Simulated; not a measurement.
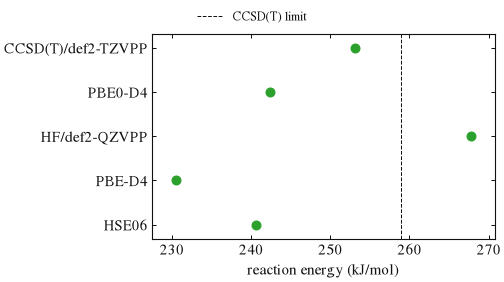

Electronic reaction energy of MgSiH₃OF ([F][Mg][O][SiH3]) + C₄H₁₀ (CC(C)C) → C₃H₇FMg (C[CH](C)[Mg][F]) + CH₆OSi (CO[SiH3]) (SMILES in brackets) at several levels (functionals in def2-TZVPP unless a basis is named), isolated molecules at PBE0-D4 triple-zeta geometries, minima by their frequencies, no zero-point or thermal terms. The line is frozen-core CCSD(T) at the basis limit (MP2 extrapolated from triple and quadruple zeta, plus CCSD(T) less MP2 in a smaller set). No dispersion term is added to HSE06. The distance of CCSD(T)/def2-TZVPP to the limit includes basis error. The limit lies 5.7 kJ/mol from CCSD(T)/def2-TZVPP, so the line itself is uncertain by a part of that.

### What do zero-point energy and temperature add?

Zero-point change −4.4 kJ/mol; at 298.15 K and 1 bar the CCSD(T) limit plus thermal terms gives an enthalpy of reaction of 255.9 and a free energy of 246.6 kJ/mol (harmonic PBE0-D4 modes, ideal gas).

### What range do the values span, the line included?

From 230.5 kJ/mol (PBE-D4) to 267.8 kJ/mol (HF/def2-QZVPP).

Caveats: outer-core shells are correlated without core-valence functions, which makes the correlated values less sure; one conformer of each flexible molecule.
